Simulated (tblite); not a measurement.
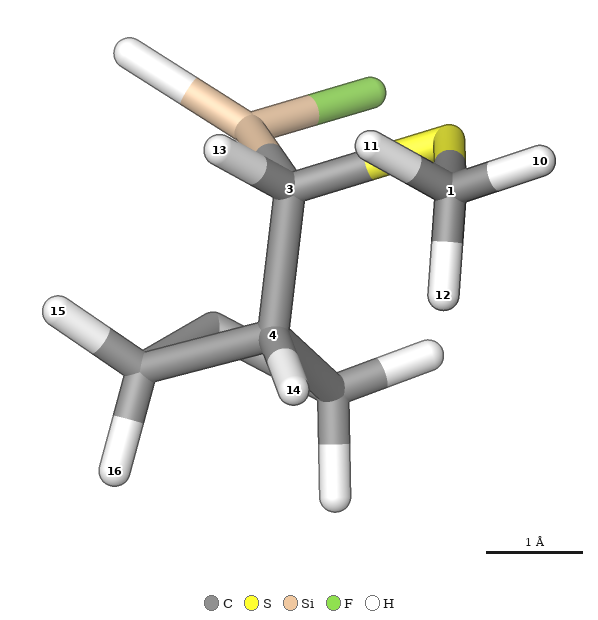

**Figure 1.** The input geometry (stick view, seen at an oblique angle; atoms are numbered from 1 in the order of the input).

**Geometry relaxation, with input and output: C6H11FSSi (part 1 of 2)**

C6H11FSSi, computed with GFN2-xTB geometry optimisation, gas phase (tblite 0.8.0).

It belongs to a series of runs on one base structure; here: C replaced by Si.

Log:
```
step      E/eV     max force
  0    -766.24362    3.128
  1    -766.53343    2.413
  2    -766.82624    1.274
  3    -766.89709    0.763
  4    -766.96754    0.634
  5    -766.98262    0.485
  6    -767.00371    0.262
  7    -767.00931    0.258
  8    -767.01980    0.269
  9    -767.02511    0.210
 10    -767.02929    0.176
 11    -767.03224    0.148
 12    -767.03519    0.127
 13    -767.03753    0.133
 14    -767.03937    0.111
 15    -767.04089    0.112
 16    -767.04229    0.104
 17    -767.04337    0.076
 18    -767.04404    0.067
 19    -767.04445    0.053
 20    -767.04476    0.036
 21    -767.04500    0.033
 22    -767.04518    0.031
 23    -767.04532    0.029
 24    -767.04545    0.031
 25    -767.04558    0.029
 26    -767.04569    0.025
 27    -767.04578    0.023
 28    -767.04587    0.027
 29    -767.04596    0.025
 30    -767.04603    0.020
 31    -767.04607    0.013
 32    -767.04610    0.013
 33    -767.04613    0.015
 34    -767.04617    0.021
 35    -767.04620    0.019
 36    -767.04623    0.013
 37    -767.04626    0.013
 38    -767.04629    0.014
 39    -767.04631    0.016
 40    -767.04633    0.012
 41    -767.04635    0.007
```

Trajectory as extended XYZ (Å, eV, eV/Å), 24 of the 42 frames kept, from step=0 to step=41:
```
20
Properties=species:S:1:pos:R:3:forces:R:3 step=0 energy=-766.24362
C     3.0984    0.0302   -0.2715    0.0020   0.4510   0.2370
S     1.7392   -1.0675   -0.7719    0.5550  -0.0590   0.0290
C     0.3636    0.0790   -0.6561   -1.1750   0.1070   0.3680
C    -0.0435    0.4348    0.7888   -0.9420   0.1720   1.5660
C    -1.4256    1.1827    0.8252    0.0000  -0.5900  -1.2930
C    -2.0189   -0.2502    0.5890    1.6750   0.1190  -1.1610
C    -0.8418   -0.7232    1.5132   -0.0490  -0.1380  -1.3340
Si   -1.2447   -0.7262   -1.3513   -1.3350   1.1460   2.5860
F    -1.2138   -2.3315   -1.4164    0.0180   0.0460  -0.3360
H     4.0363   -0.4995   -0.3624    0.0280  -0.1930  -0.0850
H     3.1158    0.9111   -0.9202   -0.0460  -0.1740   0.1020
H     2.9716    0.3402    0.7723   -0.0320  -0.0970  -0.2710
H     0.5645    0.9905   -1.2248    0.3400  -0.0450   0.1430
H     0.7471    0.9040    1.3870    0.0600  -0.1190  -0.2820
H    -1.5974    1.9394    0.0380    0.0720  -0.3060   0.2250
H    -1.6919    1.6365    1.7945    0.2980  -0.4580  -0.3680
H    -3.0553   -0.5136    0.7383   -0.0560   0.1510   0.4470
H    -0.4821   -1.7555    1.3848   -0.0170   0.3350  -0.1160
H    -1.0182   -0.5622    2.5939    0.1140   0.2160  -0.7100
H    -2.0086   -0.0084   -2.4026    0.4890  -0.5640   0.2520
20
Properties=species:S:1:pos:R:3:forces:R:3 step=2 energy=-766.82624
C     3.1030    0.0454   -0.2640    0.1010  -0.1820  -0.1290
S     1.7590   -1.0656   -0.7693   -0.3950   0.2450   0.1040
C     0.3147    0.0861   -0.6301    0.3360   0.1370   0.4560
C    -0.0759    0.4425    0.8451    0.6400   0.0460  -0.8010
C    -1.4255    1.1615    0.7806   -0.0270   0.0550   0.3260
C    -1.9740   -0.2571    0.5270   -1.1740  -0.1840   0.4580
C    -0.8422   -0.7282    1.4647   -0.0130   0.0020   0.2310
Si   -1.3162   -0.6826   -1.2209   -0.4470  -0.5040  -0.0660
F    -1.2144   -2.3134   -1.4323   -0.1510   0.9530   0.0050
H     4.0341   -0.5070   -0.3663   -0.0880  -0.0110  -0.0230
H     3.1137    0.9063   -0.9171    0.0220   0.1920  -0.0890
H     2.9693    0.3377    0.7648   -0.0230   0.1010   0.2460
H     0.5809    0.9849   -1.2134    0.0200  -0.2660   0.3920
H     0.7514    0.8996    1.3770    0.0860   0.0690   0.2000
H    -1.5934    1.9283    0.0411    0.0890   0.1590  -0.4390
H    -1.6771    1.6069    1.7661   -0.0620  -0.5090  -0.4620
H    -3.0362   -0.5002    0.7582    0.6930   0.2510   0.0880
H    -0.4796   -1.7428    1.3750    0.2740  -0.1710  -0.3280
H    -1.0142   -0.5523    2.5478   -0.2050   0.0500  -0.6600
H    -1.9825   -0.0391   -2.3863    0.3230  -0.4330   0.4910
20
Properties=species:S:1:pos:R:3:forces:R:3 step=4 energy=-766.96754
C     3.1053    0.0451   -0.2654   -0.0940   0.0740   0.0270
S     1.7448   -1.0545   -0.7628   -0.1550   0.0110   0.0970
C     0.3136    0.0894   -0.6071    0.0200  -0.1900  -0.2090
C    -0.0617    0.4449    0.8285   -0.0030   0.0060   0.1060
C    -1.4253    1.1565    0.7718    0.1170   0.0350  -0.2360
C    -1.9960   -0.2593    0.5384    0.3370   0.1440   0.0820
C    -0.8412   -0.7303    1.4519    0.1640  -0.0480  -0.1890
Si   -1.3478   -0.6869   -1.1920    0.2750   0.2940   0.0860
F    -1.2228   -2.2693   -1.4371   -0.1030  -0.1070  -0.0800
H     4.0309   -0.5112   -0.3690   -0.0520  -0.0380  -0.0290
H     3.1147    0.9131   -0.9195    0.0350   0.0280   0.0280
H     2.9687    0.3411    0.7713    0.0470   0.0270  -0.0240
H     0.5864    0.9726   -1.1913    0.0120   0.0190   0.1590
H     0.7567    0.9023    1.3849   -0.0540   0.0100   0.0880
H    -1.5871    1.9298    0.0224    0.0760  -0.0710  -0.1870
H    -1.6785    1.5763    1.7426   -0.1440  -0.1100   0.0740
H    -3.0151   -0.4876    0.7740   -0.4830   0.0020   0.4110
H    -0.4653   -1.7463    1.3550    0.1420   0.0040  -0.2650
H    -1.0250   -0.5462    2.5095   -0.1660   0.0450  -0.0110
H    -1.9605   -0.0688   -2.3584    0.0270  -0.1350   0.0710
20
Properties=species:S:1:pos:R:3:forces:R:3 step=5 energy=-766.98262
C     3.1045    0.0461   -0.2653   -0.0960   0.0670   0.0290
S     1.7407   -1.0526   -0.7604   -0.0630  -0.0510   0.0840
C     0.3135    0.0873   -0.6064    0.0250  -0.1250  -0.1630
C    -0.0595    0.4456    0.8279   -0.0520  -0.0110   0.1160
C    -1.4235    1.1564    0.7674    0.1150   0.0460  -0.1590
C    -1.9951   -0.2582    0.5399    0.1460   0.0920   0.1050
C    -0.8386   -0.7313    1.4475    0.1440  -0.0150  -0.1200
Si   -1.3495   -0.6831   -1.1848    0.2990   0.1800  -0.0220
F    -1.2255   -2.2641   -1.4391   -0.0980  -0.1270  -0.0670
H     4.0295   -0.5123   -0.3698   -0.0730  -0.0280  -0.0270
H     3.1153    0.9145   -0.9194    0.0300   0.0130   0.0350
H     2.9692    0.3420    0.7720    0.0500   0.0250  -0.0380
H     0.5876    0.9710   -1.1856    0.0170   0.0660   0.0960
H     0.7567    0.9027    1.3872   -0.0460   0.0110   0.0760
H    -1.5851    1.9290    0.0168    0.0740  -0.0780  -0.1590
H    -1.6806    1.5698    1.7396   -0.1320  -0.0550   0.0700
H    -3.0180   -0.4854    0.7823   -0.3210   0.0340   0.3620
H    -0.4611   -1.7467    1.3481    0.1290   0.0180  -0.2440
H    -1.0289   -0.5446    2.5030   -0.1310   0.0110   0.0250
H    -1.9567   -0.0754   -2.3532   -0.0180  -0.0730  -0.0020
20
Properties=species:S:1:pos:R:3:forces:R:3 step=7 energy=-767.00931
C     3.0991    0.0493   -0.2646   -0.0300  -0.0160  -0.0030
S     1.7325   -1.0534   -0.7518    0.1400  -0.1140   0.0510
C     0.3167    0.0815   -0.6083    0.0510   0.1150   0.0980
C    -0.0563    0.4460    0.8285   -0.0290   0.0090   0.0450
C    -1.4162    1.1587    0.7576   -0.0440  -0.0100   0.0630
C    -1.9966   -0.2548    0.5475   -0.1100  -0.0460  -0.0420
C    -0.8291   -0.7328    1.4386   -0.0610   0.0060   0.0510
Si   -1.3402   -0.6742   -1.1754    0.0040  -0.1310  -0.0950
F    -1.2358   -2.2578   -1.4456   -0.0660  -0.0570  -0.0230
H     4.0217   -0.5152   -0.3727   -0.0980  -0.0040  -0.0190
H     3.1177    0.9181   -0.9178   -0.0110  -0.0030   0.0190
H     2.9727    0.3456    0.7724    0.0270   0.0330  -0.0040
H     0.5909    0.9722   -1.1715    0.0450   0.1030  -0.0260
H     0.7547    0.9042    1.3955   -0.0290  -0.0030   0.0220
H    -1.5772    1.9240   -0.0021    0.0720  -0.0820  -0.0500
H    -1.6905    1.5558    1.7348   -0.0440   0.0760  -0.0420
H    -3.0301   -0.4773    0.8143    0.1580   0.1130   0.1700
H    -0.4464   -1.7463    1.3227    0.0730   0.0850  -0.1380
H    -1.0413   -0.5430    2.4909    0.0150  -0.1050   0.0310
H    -1.9515   -0.0899   -2.3454   -0.0620   0.0300  -0.1090
20
Properties=species:S:1:pos:R:3:forces:R:3 step=9 energy=-767.02511
C     3.0927    0.0506   -0.2639    0.0390  -0.0170   0.0100
S     1.7387   -1.0633   -0.7412   -0.0680   0.0950   0.0520
C     0.3226    0.0864   -0.6026    0.0120   0.0170   0.0370
C    -0.0581    0.4472    0.8345    0.0310   0.0390  -0.0300
C    -1.4156    1.1587    0.7552   -0.0760  -0.0420  -0.0040
C    -2.0002   -0.2555    0.5464   -0.0150  -0.0070   0.0390
C    -0.8284   -0.7335    1.4358   -0.0550  -0.0220  -0.0160
Si   -1.3335   -0.6768   -1.1759   -0.1480  -0.0680  -0.1330
F    -1.2485   -2.2622   -1.4523   -0.0310  -0.0040   0.0020
H     4.0086   -0.5179   -0.3763    0.0460  -0.0290  -0.0100
H     3.1178    0.9200   -0.9150   -0.0560  -0.0040  -0.0260
H     2.9775    0.3509    0.7721   -0.0050   0.0270   0.0410
H     0.5974    0.9824   -1.1645    0.0470  -0.0380   0.0280
H     0.7506    0.9050    1.4032   -0.0050   0.0140   0.0440
H    -1.5654    1.9127   -0.0184    0.0370  -0.0400   0.0220
H    -1.7014    1.5553    1.7288   -0.0250   0.1270  -0.0640
H    -3.0276   -0.4627    0.8516    0.1870   0.0580  -0.0070
H    -0.4303   -1.7379    1.2938    0.0170   0.0590  -0.0210
H    -1.0478   -0.5524    2.4875    0.0590  -0.1580   0.0370
H    -1.9542   -0.0963   -2.3509    0.0100  -0.0070   0.0000
20
Properties=species:S:1:pos:R:3:forces:R:3 step=11 energy=-767.03224
C     3.0920    0.0508   -0.2624    0.0410   0.0180   0.0270
S     1.7386   -1.0631   -0.7328   -0.1150   0.0840   0.0410
C     0.3239    0.0898   -0.5981   -0.0940  -0.0500  -0.0510
C    -0.0594    0.4497    0.8375   -0.0060   0.0120   0.0100
C    -1.4193    1.1564    0.7539    0.0380   0.0370  -0.0230
C    -2.0000   -0.2565    0.5455    0.0840   0.0240   0.0170
C    -0.8306   -0.7344    1.4335    0.0810  -0.0040  -0.0120
Si   -1.3385   -0.6810   -1.1812   -0.0140   0.0420   0.0230
F    -1.2567   -2.2663   -1.4557   -0.0230  -0.0030   0.0020
H     4.0051   -0.5210   -0.3787    0.0650  -0.0110   0.0010
H     3.1141    0.9199   -0.9151   -0.0460  -0.0230  -0.0200
H     2.9797    0.3550    0.7738    0.0090   0.0100   0.0160
H     0.6038    0.9855   -1.1601    0.0200  -0.0700   0.0390
H     0.7481    0.9063    1.4095   -0.0180   0.0170   0.0320
H    -1.5576    1.9045   -0.0248   -0.0080   0.0180  -0.0200
H    -1.7081    1.5640    1.7217   -0.0310   0.0930  -0.0480
H    -3.0163   -0.4523    0.8697   -0.0430  -0.0300  -0.0310
H    -0.4216   -1.7302    1.2783    0.0110  -0.0310  -0.0030
H    -1.0465   -0.5678    2.4885    0.0450  -0.1320   0.0110
H    -1.9559   -0.0988   -2.3555    0.0020  -0.0010  -0.0130
20
Properties=species:S:1:pos:R:3:forces:R:3 step=12 energy=-767.03519
C     3.0932    0.0513   -0.2610    0.0150   0.0160   0.0210
S     1.7350   -1.0601   -0.7278   -0.0570   0.0130   0.0320
C     0.3218    0.0900   -0.5971   -0.0960  -0.0290  -0.0320
C    -0.0599    0.4513    0.8387   -0.0170   0.0010   0.0300
C    -1.4201    1.1563    0.7530    0.0700   0.0680  -0.0140
C    -1.9981   -0.2564    0.5457    0.0600   0.0250   0.0130
C    -0.8296   -0.7349    1.4323    0.1070  -0.0050   0.0030
Si   -1.3420   -0.6822   -1.1832    0.0370   0.0550   0.0770
F    -1.2609   -2.2678   -1.4570   -0.0220   0.0090   0.0040
H     4.0057   -0.5227   -0.3797    0.0320   0.0120   0.0080
H     3.1110    0.9193   -0.9158   -0.0270  -0.0280  -0.0090
H     2.9809    0.3571    0.7752    0.0250   0.0030   0.0000
H     0.6073    0.9846   -1.1570   -0.0040  -0.0460   0.0160
H     0.7466    0.9074    1.4132   -0.0190   0.0160   0.0090
H    -1.5544    1.9015   -0.0279   -0.0220   0.0400  -0.0500
H    -1.7119    1.5708    1.7169   -0.0270   0.0670  -0.0350
H    -3.0114   -0.4485    0.8762   -0.1070  -0.0580  -0.0370
H    -0.4175   -1.7276    1.2717    0.0210  -0.0680  -0.0120
H    -1.0443   -0.5787    2.4893    0.0390  -0.1000   0.0000
H    -1.9564   -0.0999   -2.3577   -0.0070   0.0070  -0.0260
20
Properties=species:S:1:pos:R:3:forces:R:3 step=14 energy=-767.03937
C     3.0952    0.0522   -0.2583   -0.0400  -0.0140  -0.0040
S     1.7276   -1.0560   -0.7190    0.0570  -0.0920   0.0230
C     0.3153    0.0898   -0.5961    0.0140   0.0260   0.0440
C    -0.0606    0.4539    0.8414   -0.0060   0.0020   0.0260
C    -1.4183    1.1597    0.7511    0.0140   0.0430   0.0020
C    -1.9947   -0.2552    0.5480   -0.0320   0.0130   0.0300
C    -0.8233   -0.7366    1.4310    0.0240  -0.0270   0.0080
Si   -1.3461   -0.6818   -1.1832    0.0180   0.0310   0.0590
F    -1.2681   -2.2684   -1.4584   -0.0180   0.0400   0.0130
H     4.0076   -0.5241   -0.3806   -0.0320   0.0410   0.0140
H     3.1052    0.9169   -0.9174    0.0030  -0.0210   0.0040
H     2.9841    0.3605    0.7775    0.0410   0.0020  -0.0100
H     0.6116    0.9810   -1.1521   -0.0390   0.0160  -0.0350
H     0.7437    0.9100    1.4187    0.0070   0.0180  -0.0220
H    -1.5509    1.8996   -0.0355   -0.0130   0.0320  -0.0540
H    -1.7186    1.5842    1.7079   -0.0050   0.0370  -0.0120
H    -3.0086   -0.4462    0.8826   -0.0630  -0.0570  -0.0520
H    -0.4104   -1.7277    1.2615    0.0300  -0.0570  -0.0310
H    -1.0389   -0.5997    2.4902    0.0400  -0.0400  -0.0010
H    -1.9571   -0.1015   -2.3616    0.0000   0.0040  -0.0040
20
Properties=species:S:1:pos:R:3:forces:R:3 step=16 energy=-767.04229
C     3.0939    0.0517   -0.2567   -0.0350  -0.0230  -0.0090
S     1.7256   -1.0589   -0.7113    0.0400  -0.0560   0.0280
C     0.3125    0.0907   -0.5930    0.0970   0.0060   0.0370
C    -0.0611    0.4560    0.8446    0.0060   0.0070  -0.0050
C    -1.4166    1.1648    0.7498   -0.0620  -0.0280   0.0040
C    -1.9943   -0.2532    0.5523   -0.0480  -0.0060   0.0160
C    -0.8176   -0.7397    1.4304   -0.0660  -0.0200  -0.0100
Si   -1.3477   -0.6788   -1.1798   -0.0210   0.0140  -0.0080
F    -1.2741   -2.2656   -1.4581   -0.0130   0.0460   0.0200
H     4.0073   -0.5222   -0.3801   -0.0260   0.0230   0.0050
H     3.1014    0.9139   -0.9184   -0.0010  -0.0050  -0.0020
H     2.9891    0.3628    0.7785    0.0210   0.0060   0.0010
H     0.6115    0.9792   -1.1511   -0.0340   0.0240  -0.0340
H     0.7424    0.9131    1.4209    0.0250   0.0190  -0.0150
H    -1.5497    1.9005   -0.0438    0.0100  -0.0250   0.0000
H    -1.7233    1.5963    1.7012    0.0150   0.0280   0.0020
H    -3.0114   -0.4491    0.8821    0.0250  -0.0210  -0.0420
H    -0.4038   -1.7317    1.2528    0.0080   0.0230  -0.0390
H    -1.0321   -0.6168    2.4911    0.0390  -0.0050   0.0100
H    -1.9573   -0.1022   -2.3638    0.0200  -0.0050   0.0420
20
Properties=species:S:1:pos:R:3:forces:R:3 step=18 energy=-767.04404
C     3.0911    0.0504   -0.2560    0.0080   0.0010   0.0040
S     1.7268   -1.0642   -0.7045   -0.0190   0.0120   0.0290
C     0.3155    0.0913   -0.5894    0.0250  -0.0230  -0.0160
C    -0.0618    0.4574    0.8469   -0.0010   0.0000  -0.0150
C    -1.4186    1.1665    0.7492   -0.0250  -0.0360   0.0070
C    -1.9958   -0.2523    0.5550   -0.0020  -0.0130  -0.0140
C    -0.8172   -0.7425    1.4295   -0.0280   0.0150  -0.0100
Si   -1.3488   -0.6755   -1.1771    0.0170   0.0150  -0.0090
F    -1.2789   -2.2617   -1.4568   -0.0090   0.0200   0.0180
H     4.0056   -0.5197   -0.3796    0.0100  -0.0080  -0.0060
H     3.0986    0.9114   -0.9191   -0.0190  -0.0030  -0.0090
H     2.9937    0.3647    0.7789   -0.0050   0.0050   0.0060
H     0.6095    0.9796   -1.1526   -0.0040  -0.0120  -0.0020
H     0.7428    0.9163    1.4215    0.0000   0.0060  -0.0040
H    -1.5482    1.8992   -0.0493    0.0060  -0.0490   0.0250
H    -1.7255    1.6058    1.6971    0.0170   0.0080   0.0050
H    -3.0128   -0.4523    0.8801    0.0110  -0.0080  -0.0130
H    -0.3991   -1.7327    1.2444   -0.0190   0.0530  -0.0360
H    -1.0254   -0.6282    2.4923    0.0200   0.0080   0.0030
H    -1.9566   -0.1027   -2.3632    0.0150   0.0080   0.0380
20
Properties=species:S:1:pos:R:3:forces:R:3 step=20 energy=-767.04476
C     3.0905    0.0500   -0.2554    0.0180   0.0080   0.0080
S     1.7265   -1.0659   -0.7000   -0.0100   0.0100   0.0220
C     0.3179    0.0905   -0.5887   -0.0350  -0.0020  -0.0100
C    -0.0623    0.4580    0.8471   -0.0070  -0.0010  -0.0040
C    -1.4206    1.1651    0.7495    0.0220   0.0020   0.0060
C    -1.9966   -0.2528    0.5551    0.0130  -0.0030  -0.0070
C    -0.8186   -0.7425    1.4286    0.0240   0.0180   0.0010
Si   -1.3479   -0.6736   -1.1764    0.0290   0.0030   0.0100
F    -1.2814   -2.2593   -1.4552   -0.0040  -0.0080   0.0110
H     4.0053   -0.5193   -0.3798    0.0140  -0.0100  -0.0060
H     3.0964    0.9102   -0.9198   -0.0200  -0.0070  -0.0050
H     2.9951    0.3658    0.7794   -0.0070   0.0050   0.0010
H     0.6087    0.9792   -1.1533    0.0140  -0.0200   0.0040
H     0.7427    0.9178    1.4214   -0.0200  -0.0030  -0.0050
H    -1.5473    1.8956   -0.0501   -0.0100  -0.0200   0.0000
H    -1.7253    1.6097    1.6958    0.0100  -0.0140   0.0060
H    -3.0127   -0.4540    0.8789   -0.0200  -0.0130  -0.0030
H    -0.3984   -1.7298    1.2386   -0.0130   0.0140  -0.0280
H    -1.0217   -0.6320    2.4929    0.0030   0.0130  -0.0060
H    -1.9555   -0.1021   -2.3610    0.0010   0.0270   0.0060
20
Properties=species:S:1:pos:R:3:forces:R:3 step=21 energy=-767.04500
C     3.0908    0.0500   -0.2550    0.0110   0.0040   0.0060
S     1.7260   -1.0662   -0.6977    0.0040  -0.0010   0.0170
C     0.3180    0.0901   -0.5887   -0.0310   0.0100   0.0030
C    -0.0625    0.4582    0.8468   -0.0060   0.0020   0.0000
C    -1.4209    1.1646    0.7498    0.0210   0.0130   0.0020
C    -1.9967   -0.2531    0.5550    0.0080   0.0030   0.0030
C    -0.8187   -0.7420    1.4283    0.0270   0.0080   0.0020
Si   -1.3470   -0.6728   -1.1761    0.0110  -0.0070   0.0090
F    -1.2824   -2.2584   -1.4543   -0.0020  -0.0160   0.0080
H     4.0056   -0.5194   -0.3800    0.0070  -0.0050  -0.0040
H     3.0950    0.9096   -0.9202   -0.0160  -0.0070  -0.0030
H     2.9954    0.3663    0.7797   -0.0030   0.0050   0.0000
H     0.6087    0.9784   -1.1535    0.0190  -0.0130   0.0000
H     0.7422    0.9182    1.4212   -0.0170  -0.0030  -0.0050
H    -1.5472    1.8937   -0.0503   -0.0150  -0.0020  -0.0130
H    -1.7249    1.6108    1.6955    0.0070  -0.0190   0.0080
H    -3.0130   -0.4549    0.8782   -0.0160  -0.0110  -0.0020
H    -0.3985   -1.7283    1.2358   -0.0050  -0.0070  -0.0210
H    -1.0202   -0.6330    2.4930   -0.0010   0.0140  -0.0070
H    -1.9550   -0.1012   -2.3598   -0.0020   0.0320  -0.0020
```

The GFN2-xTB geometry optimisation behind this (20 atoms in its input) needed 0.99 s (wall time) on one thread of Intel Xeon at 2.7 GHz, with a peak memory of 0.18 GiB. The host was shared, so the time is rough.
